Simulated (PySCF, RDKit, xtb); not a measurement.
# Solving SiPHO2, step by step, part 3 of 3

Only the formula SiPHO2 is given. Aim: find the structure of lowest free energy at 298.15 K, then its properties.

xtb, the unnamed code and PySCF; isolated molecules.

**13. Density, orbitals and dipole (PBE0/def2-TZVPD)**

Contents of input.xyz:

```xyz
5

O      1.349968    -0.777908     1.706651
O     -0.620165    -1.678344     2.548013
P      0.537073    -0.617412     3.184008
Si     0.134525    -1.768552     1.009703
H      1.297835    -1.562697     3.954444
```

Contents of input.py:

```python
# O1[Si]2=[PH]1O2
import pyscf.grad
from pyscf import gto, dft

molecule = gto.M(
    atom='input.xyz',
    spin=0,
    max_memory=3720,
    charge=0,
    basis='def2-tzvpd',
    verbose=3,
)

mf = dft.RKS(molecule)
mf.xc = 'pbe0'
mf = mf.density_fit(auxbasis='def2-universal-jkfit')
mf.conv_tol = 1e-09
mf.grids.level = 3
mf.max_cycle = 100
mf.kernel()
if not mf.converged:
    mf = mf.newton().run(mf.mo_coeff, mf.mo_occ)

e_tot = mf.e_tot
print('E(%s) = %.9f' % ('PBE0', e_tot))
grad = mf.Gradients().kernel()
dip = mf.dip_moment()
pop, q = mf.mulliken_pop()
```

Run with:

```
$ OMP_NUM_THREADS=2 python input.py
```

Standard output:

```text
<dir> SyntaxWarning: invalid escape sequence '\W'
  S = {(paw_set(r)[0], bool(re.search(r"spin_orbit\W+true|paw_fr", str((r.get("files") or {}).get("input") or "")) or re.search("(?i)spin.orbit\W+(value\W+)?(true|yes)|value\W+spin-orbit", json.dumps(r.get("inputs"), default=str)))) for r in records}
converged SCF energy = -781.637878525991
E(PBE0) = -781.637878526
--------------- DFRKS gradients ---------------
         x                y                z
0 O     0.0116760881     0.0040316793    -0.0070074555
1 O    -0.0121057458    -0.0067746723     0.0031640634
2 P     0.0035195326     0.0106132361     0.0195713668
3 Si    -0.0037702468    -0.0081470652    -0.0175069435
4 H     0.0006437128     0.0002703229     0.0018254721
----------------------------------------------
Dipole moment(X, Y, Z, Debye):  0.28321, -0.50073,  0.12840
 ** Mulliken pop  **
pop of  0 O 1s            0.79297
pop of  0 O 2s            1.17769
pop of  0 O 3s            0.58555
pop of  0 O 4s            0.95950
pop of  0 O 5s            0.27308
pop of  0 O 6s           -0.01277
pop of  0 O 2px           0.64427
pop of  0 O 2py           0.64122
pop of  0 O 2pz           0.57068
pop of  0 O 3px           0.66908
pop of  0 O 3py           0.67397
pop of  0 O 3pz           0.61781
pop of  0 O 4px           0.24033
pop of  0 O 4py           0.29920
pop of  0 O 4pz           0.19483
pop of  0 O 5px           0.00580
pop of  0 O 5py           0.00676
pop of  0 O 5pz          -0.01293
pop of  0 O 3dxy          0.00030
pop of  0 O 3dyz          0.00014
pop of  0 O 3dz^2         0.00030
pop of  0 O 3dxz          0.00047
pop of  0 O 3dx2-y2       0.00024
pop of  0 O 4dxy          0.00421
pop of  0 O 4dyz          0.00269
pop of  0 O 4dz^2         0.00408
pop of  0 O 4dxz          0.00639
pop of  0 O 4dx2-y2       0.00441
pop of  0 O 5dxy         -0.00207
pop of  0 O 5dyz          0.00267
pop of  0 O 5dz^2        -0.00130
pop of  0 O 5dxz          0.00091
pop of  0 O 5dx2-y2      -0.00237
pop of  0 O 4f-3          0.00007
pop of  0 O 4f-2          0.00011
pop of  0 O 4f-1          0.00009
pop of  0 O 4f+0          0.00011
pop of  0 O 4f+1          0.00011
pop of  0 O 4f+2          0.00007
pop of  0 O 4f+3          0.00008
pop of  1 O 1s            0.79297
pop of  1 O 2s            1.17769
pop of  1 O 3s            0.58554
pop of  1 O 4s            0.95950
pop of  1 O 5s            0.27306
pop of  1 O 6s           -0.01277
pop of  1 O 2px           0.63937
pop of  1 O 2py           0.61384
pop of  1 O 2pz           0.60293
pop of  1 O 3px           0.66648
pop of  1 O 3py           0.65262
pop of  1 O 3pz           0.64175
pop of  1 O 4px           0.24426
pop of  1 O 4py           0.28684
pop of  1 O 4pz           0.20323
pop of  1 O 5px           0.00684
pop of  1 O 5py           0.00881
pop of  1 O 5pz          -0.01602
pop of  1 O 3dxy          0.00041
pop of  1 O 3dyz          0.00016
pop of  1 O 3dz^2         0.00023
pop of  1 O 3dxz          0.00039
pop of  1 O 3dx2-y2       0.00025
pop of  1 O 4dxy          0.00547
pop of  1 O 4dyz          0.00313
pop of  1 O 4dz^2         0.00350
pop of  1 O 4dxz          0.00523
pop of  1 O 4dx2-y2       0.00446
pop of  1 O 5dxy         -0.00032
pop of  1 O 5dyz         -0.00052
pop of  1 O 5dz^2         0.00123
pop of  1 O 5dxz         -0.00225
pop of  1 O 5dx2-y2      -0.00030
pop of  1 O 4f-3          0.00012
pop of  1 O 4f-2          0.00014
pop of  1 O 4f-1          0.00005
pop of  1 O 4f+0          0.00008
pop of  1 O 4f+1          0.00007
pop of  1 O 4f+2          0.00006
pop of  1 O 4f+3          0.00011
pop of  2 P 1s            2.00739
pop of  2 P 2s            0.52255
pop of  2 P 3s            1.43831
pop of  2 P 4s            1.09483
pop of  2 P 5s            0.72024
pop of  2 P 6s            0.04216
pop of  2 P 2px           1.38381
pop of  2 P 2py           1.39822
pop of  2 P 2pz           1.38707
pop of  2 P 3px           0.55954
pop of  2 P 3py           0.55162
pop of  2 P 3pz           0.55716
pop of  2 P 4px           0.19982
pop of  2 P 4py           0.27291
pop of  2 P 4pz           0.21809
pop of  2 P 5px           0.39487
pop of  2 P 5py           0.66624
pop of  2 P 5pz           0.44377
pop of  2 P 6px           0.07115
pop of  2 P 6py           0.21458
pop of  2 P 6pz           0.08608
pop of  2 P 3dxy          0.03236
pop of  2 P 3dyz          0.02949
pop of  2 P 3dz^2         0.02683
pop of  2 P 3dxz          0.04168
pop of  2 P 3dx2-y2       0.01654
pop of  2 P 4dxy          0.04710
pop of  2 P 4dyz          0.06445
pop of  2 P 4dz^2         0.04757
pop of  2 P 4dxz          0.06752
pop of  2 P 4dx2-y2       0.04243
pop of  2 P 5dxy         -0.00053
pop of  2 P 5dyz          0.00141
pop of  2 P 5dz^2        -0.00744
pop of  2 P 5dxz         -0.00264
pop of  2 P 5dx2-y2      -0.00342
pop of  2 P 4f-3          0.00573
pop of  2 P 4f-2          0.01282
pop of  2 P 4f-1          0.00813
pop of  2 P 4f+0          0.01276
pop of  2 P 4f+1          0.01009
pop of  2 P 4f+2          0.00725
pop of  2 P 4f+3          0.00690
pop of  3 Si 1s           2.00487
pop of  3 Si 2s           0.57986
pop of  3 Si 3s           1.38400
pop of  3 Si 4s           1.10272
pop of  3 Si 5s           0.74904
pop of  3 Si 6s           0.06606
pop of  3 Si 2px          1.36697
pop of  3 Si 2py          1.36547
pop of  3 Si 2pz          1.37846
pop of  3 Si 3px          0.56742
pop of  3 Si 3py          0.56881
pop of  3 Si 3pz          0.56038
pop of  3 Si 4px          0.14623
pop of  3 Si 4py          0.13728
pop of  3 Si 4pz          0.19754
pop of  3 Si 5px          0.22536
pop of  3 Si 5py          0.24800
pop of  3 Si 5pz          0.44311
pop of  3 Si 6px          0.03223
pop of  3 Si 6py          0.06530
pop of  3 Si 6pz          0.11371
pop of  3 Si 3dxy         0.03146
pop of  3 Si 3dyz         0.02413
pop of  3 Si 3dz^2        0.03858
pop of  3 Si 3dxz         0.04611
pop of  3 Si 3dx2-y2      0.02171
pop of  3 Si 4dxy         0.02817
pop of  3 Si 4dyz         0.03277
pop of  3 Si 4dz^2        0.03455
pop of  3 Si 4dxz         0.03945
pop of  3 Si 4dx2-y2      0.03595
pop of  3 Si 5dxy        -0.00148
pop of  3 Si 5dyz        -0.00224
pop of  3 Si 5dz^2       -0.00216
pop of  3 Si 5dxz        -0.00175
pop of  3 Si 5dx2-y2     -0.00280
pop of  3 Si 4f-3         0.00564
pop of  3 Si 4f-2         0.01180
pop of  3 Si 4f-1         0.01208
pop of  3 Si 4f+0         0.01537
pop of  3 Si 4f+1         0.01556
pop of  3 Si 4f+2         0.00988
pop of  3 Si 4f+3         0.00736
pop of  4 H 1s            0.24735
pop of  4 H 2s            0.52750
pop of  4 H 3s            0.10428
pop of  4 H 2px           0.00339
pop of  4 H 2py           0.00563
pop of  4 H 2pz           0.00370
pop of  4 H 3px           0.00184
pop of  4 H 3py           0.00179
pop of  4 H 3pz           0.00667
 ** Mulliken atomic charges  **
charge of    0O =     -0.34876
charge of    1O =     -0.34866
charge of    2P =      0.30256
charge of    3Si =      0.29702
charge of    4H =      0.09784
```

It took 13 s on 2 threads of AMD EPYC 7R43 (Zen 3), shared host; peak memory 1.5 GiB.

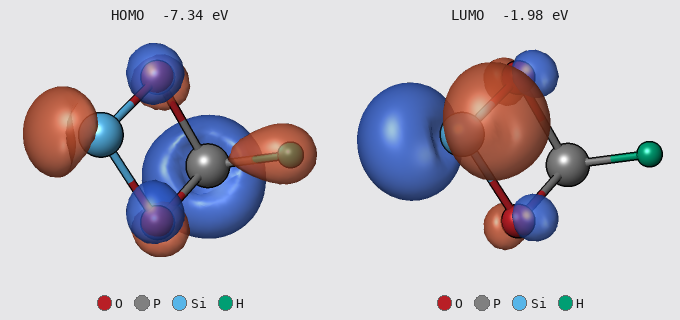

Frontier orbitals of this run, surfaces at ±0.2 Å^-3/2.

**14. Electronic excitations (TD-B3LYP/def2-SVPD)**

An in-house driver calls PySCF's response routines at TD-B3LYP/def2-SVPD; it has no typed input.

Standard output:

```text
coarse grid: 6040 points
cycle   1  E = -781.3640484245  dE =  6.433e-01  |g| = 1.025e+00  |ddm| = 2.687e+00
cycle   2  E = -780.6521878037  dE =  7.119e-01  |g| = 2.091e+00  |ddm| = 2.500e+00
cycle   3  E = -781.5709798958  dE = -9.188e-01  |g| = 8.570e-02  |ddm| = 1.724e+00
cycle   4  E = -781.5725373555  dE = -1.557e-03  |g| = 4.184e-02  |ddm| = 2.058e-01
cycle   5  E = -781.5729945634  dE = -4.572e-04  |g| = 5.767e-03  |ddm| = 6.656e-02
cycle   6  E = -781.5730035955  dE = -9.032e-06  |g| = 1.432e-03  |ddm| = 1.043e-02
final grid: 51640 points
cycle   7  E = -781.6803034302  dE = -1.892e-06  |g| = 4.729e-03  |ddm| = 1.825e-02
cycle   8  E = -781.6802919104  dE =  1.152e-05  |g| = 9.029e-03  |ddm| = 1.088e-02
cycle   9  E = -781.6803077495  dE = -1.584e-05  |g| = 5.106e-04  |ddm| = 7.048e-03
cycle  10  E = -781.6803077992  dE = -4.968e-08  |g| = 2.390e-04  |ddm| = 6.301e-04
cycle  11  E = -781.6803078102  dE = -1.108e-08  |g| = 4.029e-05  |ddm| = 2.043e-04
cycle  12  E = -781.6803078107  dE = -4.366e-10  |g| = 7.720e-06  |ddm| = 6.454e-05
converged SCF energy = -781.6803078107

Static polarisability (au): isotropic 54.869, principal 47.891 48.593 68.122

Singlet excitations
state   eV       nm        f      main configurations
  1   4.3407    285.6   0.06195   H->L 0.98
  2   4.5749    271.0   0.00027   H->L+1 0.99
  3   5.4805    226.2   0.08545   H-1->L 0.95
  4   5.6104    221.0   0.02868   H-1->L+1 0.98
  5   5.9184    209.5   0.00006   H-2->L 0.93
  6   6.1964    200.1   0.06029   H->L+2 0.95
  7   6.4846    191.2   0.00179   H-3->L 0.78, H->L+3 0.15
  8   6.5690    188.7   0.00157   H-2->L+1 0.99

Triplet excitations (Tamm-Dancoff, eV): 3.1473 3.7331 4.2277
```

Run time: 5.4 s. Hardware: 2 threads of AMD EPYC 7R43 (Zen 3), shared host; peak memory 0.37 GiB.

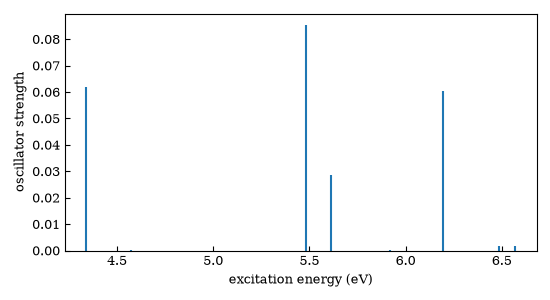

Vertical excitations as sticks.

The roots found:

```
excited state  energy (eV)  strength
            1        4.341    0.0619
            2        4.575    0.0003
            3        5.481    0.0854
            4        5.610    0.0287
            5        5.918    0.0001
            6        6.196    0.0603
            7        6.485    0.0018
            8        6.569    0.0016
```

**15. NMR shieldings (GIAO PBE0/pcSseg-1)**

An in-house driver calls PySCF's response routines at GIAO PBE0/pcSseg-1; it has no typed input.

Standard output:

```text
coarse grid: 6040 points
cycle   1  E = -781.2650798286  dE =  6.448e-01  |g| = 9.933e-01  |ddm| = 2.339e+00
cycle   2  E = -780.8523564144  dE =  4.127e-01  |g| = 1.743e+00  |ddm| = 1.681e+00
cycle   3  E = -781.4476810560  dE = -5.953e-01  |g| = 7.214e-02  |ddm| = 1.135e+00
cycle   4  E = -781.4487038351  dE = -1.023e-03  |g| = 2.939e-02  |ddm| = 1.043e-01
cycle   5  E = -781.4488959319  dE = -1.921e-04  |g| = 4.768e-03  |ddm| = 3.552e-02
cycle   6  E = -781.4489008475  dE = -4.916e-06  |g| = 1.050e-03  |ddm| = 5.686e-03
final grid: 51640 points
cycle   7  E = -781.4918113826  dE =  1.051e-06  |g| = 1.043e-02  |ddm| = 1.334e-02
cycle   8  E = -781.4917760505  dE =  3.533e-05  |g| = 1.738e-02  |ddm| = 1.587e-02
cycle   9  E = -781.4918298300  dE = -5.378e-05  |g| = 7.405e-04  |ddm| = 1.035e-02
cycle  10  E = -781.4918299193  dE = -8.933e-08  |g| = 3.345e-04  |ddm| = 7.344e-04
cycle  11  E = -781.4918299390  dE = -1.966e-08  |g| = 9.635e-05  |ddm| = 2.348e-04
cycle  12  E = -781.4918299409  dE = -1.909e-09  |g| = 9.013e-06  |ddm| = 8.614e-05
cycle  13  E = -781.4918299409  dE = -2.558e-11  |g| = 1.742e-06  |ddm| = 1.391e-05
converged SCF energy = -781.4918299409

GIAO shielding tensors (ppm)
atom      isotropic    diamagn.    paramagn.     s11        s22        s33       span
  0 O       34.186     398.882    -364.696   -217.190    112.712    207.035    424.225
  1 O       34.171     402.517    -368.346   -217.189    112.711    206.992    424.181
  2 P        9.767     962.191    -952.425   -304.624    155.317    178.607    483.232
  3 Si     167.525     877.060    -709.536   -115.817     66.205    552.187    668.004
  4 H       20.864      26.361      -5.498     20.158     21.153     21.280      1.123
```

Run time: 4.2 s. Hardware: 2 threads of AMD EPYC 7R43 (Zen 3), shared host; peak memory 0.33 GiB.

Isotropic shieldings (absolute, not shifts):

```csv
atoms,shielding (ppm)
O1,34.2
O2,34.2
P3,9.8
Si4,167.5
H5,20.86
```

**16. The cation at the same geometry (PBE0/def2-TZVPD)**

Contents of run.py:

```python
from pyscf import gto, dft

molecule = gto.M(
    atom='''
O      1.349968    -0.777908     1.706651
O     -0.620165    -1.678344     2.548013
P      0.537073    -0.617412     3.184008
Si     0.134525    -1.768552     1.009703
H      1.297835    -1.562697     3.954444
''',
    spin=1,
    verbose=3,
    basis='def2-tzvpd',
    max_memory=3720,
    charge=1,
)

mf = dft.UKS(molecule)
mf.xc = 'pbe0'
mf = mf.density_fit(auxbasis='def2-universal-jkfit')
mf.max_cycle = 100
mf.grids.level = 3
mf.conv_tol = 1e-09
mf.kernel()
if not mf.converged:
    mf = mf.newton().run(mf.mo_coeff, mf.mo_occ)
for _ in range(3):
    mo, _, stable, _ = mf.stability(return_status=True)
    if stable:
        break
    mf.kernel(mf.make_rdm1(mo, mf.mo_occ))

etot = mf.e_tot
print(f'total energy: {etot:.8f} hartree')
```

Run with:

```
$ OMP_NUM_THREADS=2 python run.py
```

Standard output:

```text
<dir> SyntaxWarning: invalid escape sequence '\W'
  S = {(paw_set(r)[0], bool(re.search(r"spin_orbit\W+true|paw_fr", str((r.get("files") or {}).get("input") or "")) or re.search("(?i)spin.orbit\W+(value\W+)?(true|yes)|value\W+spin-orbit", json.dumps(r.get("inputs"), default=str)))) for r in records}

WARN: HOMO -0.267857463722412 >= LUMO -0.267857463722412

converged SCF energy = -781.289550329479  <S^2> = 0.76810788  2S+1 = 2.0180266
<class 'pyscf.df.df_jk.DFUKS'> wavefunction is stable in the internal stability analysis
total energy: -781.28955033 hartree
```

Run time: 1.9 min. Hardware: 2 threads of AMD EPYC 7R43 (Zen 3), shared host; peak memory 0.7 GiB.

**17. The anion at the same geometry (PBE0/def2-TZVPD)**

run.py, as its differences from that of step 16:

```diff
@@ -2,4 +2,4 @@
 
-molecule = gto.M(
-    atom='''
+system = gto.Mole()
+system.atom = '''
 O      1.349968    -0.777908     1.706651
@@ -9,11 +9,11 @@
 H      1.297835    -1.562697     3.954444
-''',
-    spin=1,
-    verbose=3,
-    basis='def2-tzvpd',
-    max_memory=3720,
-    charge=1,
-)
+'''
+system.spin = 1
+system.verbose = 3
+system.max_memory = 3720
+system.basis = 'def2-tzvpd'
+system.charge = -1
+system.build()
 
-mf = dft.UKS(molecule)
+mf = dft.UKS(system)
 mf.xc = 'pbe0'
```

Run with:

```
$ OMP_NUM_THREADS=2 python run.py
```

Standard output:

```text
<dir> SyntaxWarning: invalid escape sequence '\W'
  S = {(paw_set(r)[0], bool(re.search(r"spin_orbit\W+true|paw_fr", str((r.get("files") or {}).get("input") or "")) or re.search("(?i)spin.orbit\W+(value\W+)?(true|yes)|value\W+spin-orbit", json.dumps(r.get("inputs"), default=str)))) for r in records}

WARN: HOMO -0.095109356340011 >= LUMO -0.0951093563400102

converged SCF energy = -781.644326766055  <S^2> = 0.759742  2S+1 = 2.0097184
<class 'pyscf.df.df_jk.DFUKS'> wavefunction is stable in the internal stability analysis
total energy: -781.64432677 hartree
```

Run time: 1.7 min. Hardware: 2 threads of AMD EPYC 7R43 (Zen 3), shared host; peak memory 0.69 GiB.

**18. The triplet at the same geometry (PBE0/def2-TZVPD)**

Contents of calc.py:

```python
from pyscf import gto, dft

molecule = gto.M(
    atom='''
O    1.349968  -0.777908   1.706651
O   -0.620165  -1.678344   2.548013
P    0.537073  -0.617412   3.184008
Si   0.134525  -1.768552   1.009703
H    1.297835  -1.562697   3.954444
''',
    basis='def2-tzvpd',
    max_memory=3720,
    verbose=3,
    spin=2,
)

mf = dft.UKS(molecule)
mf.xc = 'pbe0'
mf = mf.density_fit(auxbasis='def2-universal-jkfit')
mf.max_cycle = 100
mf.conv_tol = 1e-09
mf.grids.level = 3
mf.kernel()
if not mf.converged:
    mf = mf.newton().run(mf.mo_coeff, mf.mo_occ)
for _ in range(3):
    mo, _, stable, _ = mf.stability(return_status=True)
    if stable:
        break
    mf.kernel(mf.make_rdm1(mo, mf.mo_occ))

e_final = mf.e_tot
print(f'total energy: {e_final:.8f} hartree')
```

Run with:

```
$ OMP_NUM_THREADS=2 python calc.py
```

Standard output:

```text
<dir> SyntaxWarning: invalid escape sequence '\W'
  S = {(paw_set(r)[0], bool(re.search(r"spin_orbit\W+true|paw_fr", str((r.get("files") or {}).get("input") or "")) or re.search("(?i)spin.orbit\W+(value\W+)?(true|yes)|value\W+spin-orbit", json.dumps(r.get("inputs"), default=str)))) for r in records}

WARN: HOMO -0.095109356340011 >= LUMO -0.267857463722412

WARN: HOMO -0.107555063384325 >= LUMO -0.166386173665241

WARN: HOMO -0.159036244707671 >= LUMO -0.208430660029919

WARN: HOMO -0.125607573330558 >= LUMO -0.195456382126089

WARN: HOMO -0.153398683330018 >= LUMO -0.190579699804218

WARN: HOMO -0.163694798117177 >= LUMO -0.189578547833975

WARN: HOMO -0.169330090710169 >= LUMO -0.183981688910208

WARN: HOMO -0.171353948234 >= LUMO -0.183111840322404

WARN: HOMO -0.172392813545329 >= LUMO -0.182762525949457

WARN: HOMO -0.172596409680217 >= LUMO -0.182820976469486

WARN: HOMO -0.172745501873578 >= LUMO -0.182849213959734

WARN: HOMO -0.172759177505007 >= LUMO -0.182881966552635

WARN: HOMO -0.172766113910839 >= LUMO -0.182868148173071

WARN: HOMO -0.172767817631247 >= LUMO -0.182868775099031

WARN: HOMO -0.172767542445115 >= LUMO -0.182867851210155

converged SCF energy = -781.526734689264  <S^2> = 2.004378  2S+1 = 3.0029173
<class 'pyscf.df.df_jk.DFUKS'> wavefunction is stable in the internal stability analysis
total energy: -781.52673469 hartree
```

Wall time 1.7 min (2 threads of AMD EPYC 7R43 (Zen 3), shared host); peak memory 0.7 GiB.

**19. Stability of the closed-shell solution (PBE0/def2-SVP)**

Contents of job.py:

```python
# O1[Si]2=[PH]1O2
from pyscf import gto, dft

mol = gto.Mole()
mol.atom = '''
O        1.349968      -0.777908       1.706651
O       -0.620165      -1.678344       2.548013
P        0.537073      -0.617412       3.184008
Si       0.134525      -1.768552       1.009703
H        1.297835      -1.562697       3.954444
'''
mol.spin = 0
mol.verbose = 3
mol.basis = 'def2-svp'
mol.max_memory = 3720
mol.charge = 0
mol.build()

ks = dft.RKS(mol)
ks.xc = 'pbe0'
ks = ks.density_fit(auxbasis='def2-universal-jkfit')
ks.grids.level = 3
ks.max_cycle = 100
ks.kernel()
if not ks.converged:
    ks = ks.newton().run(ks.mo_coeff, ks.mo_occ)

e_tot = ks.e_tot
print('E = %.10f Eh' % e_tot)
mo_i, mo_e, stable_i, stable_e = ks.stability(internal=True, external=True, return_status=True)
print('stable: internal', stable_i, 'external', stable_e)
```

Run with:

```
$ OMP_NUM_THREADS=2 python job.py
```

Standard output:

```text
<dir> SyntaxWarning: invalid escape sequence '\W'
  S = {(paw_set(r)[0], bool(re.search(r"spin_orbit\W+true|paw_fr", str((r.get("files") or {}).get("input") or "")) or re.search("(?i)spin.orbit\W+(value\W+)?(true|yes)|value\W+spin-orbit", json.dumps(r.get("inputs"), default=str)))) for r in records}
converged SCF energy = -781.211355099387
E = -781.2113550994 Eh
<class 'pyscf.df.df_jk.DFRKS'> wavefunction is stable in the internal stability analysis
<class 'pyscf.df.df_jk.DFRKS'> wavefunction is stable in the real -> complex stability analysis
<class 'pyscf.df.df_jk.DFRKS'> wavefunction is stable in the RHF/RKS -> UHF/UKS stability analysis
stable: internal True external True
```

It took 22 s on 2 threads of AMD EPYC 7R43 (Zen 3), shared host; peak memory 0.4 GiB.

**20. Results**

This closing draws on all 3 parts.

| quantity | value |
| --- | --- |
| lowest structure found | [O]1[Si][O][PH]1 ‡, singlet |
| next finalist | [O]1[SiH][O][P]1 ‡, singlet, 17.1 kcal/mol higher in G |
| share at equilibrium, among the finalists | 100.0 % |
| funnel | 48 starts, 26 minima at GFN2-xTB from these starts (29 with those found later), 13 screening runs, 3 relaxed, 3 ranked |
| lowest excitation (TD-B3LYP/def2-SVPD) | 4.34 eV (f = 0.062) |
| strongest of the states computed, same level | 5.48 eV (f = 0.085) |
| lowest triplet excitation, same level, Tamm-Dancoff | 3.15 eV |

In words: The search ends on `[O]1[Si][O][PH]1` ‡. Among the finalists first place is clear (17.1 kcal/mol); structures outside the list aren't covered. With 4 minima in the window unscreened, the next finalist need not be the second lowest, and margin and share hold for the finalists alone. GFN2-xTB, HF/STO-3G, r2SCAN-D4/def2-SVP, B3LYP/6-31G*, HF/def2-SVP and MP2/def2-SVP already put its bonding pattern lowest among the structures in one piece. A large T1 diagnostic among the finalists warns that one reference determinant may not suffice. It concerns: the finalist [O]1[SiH][O][P]1 ‡ (singlet); the finalist O=PO[SiH] (singlet). 4 minima inside the window were never screened. The search is not exhaustive (a finite list of starts, one conformer a finalist), so a lower isomer can't be ruled out.

‡ marks the bonded skeleton alone, with all bonds drawn single: no Lewis structure was assigned that passes a check against the bond lengths.
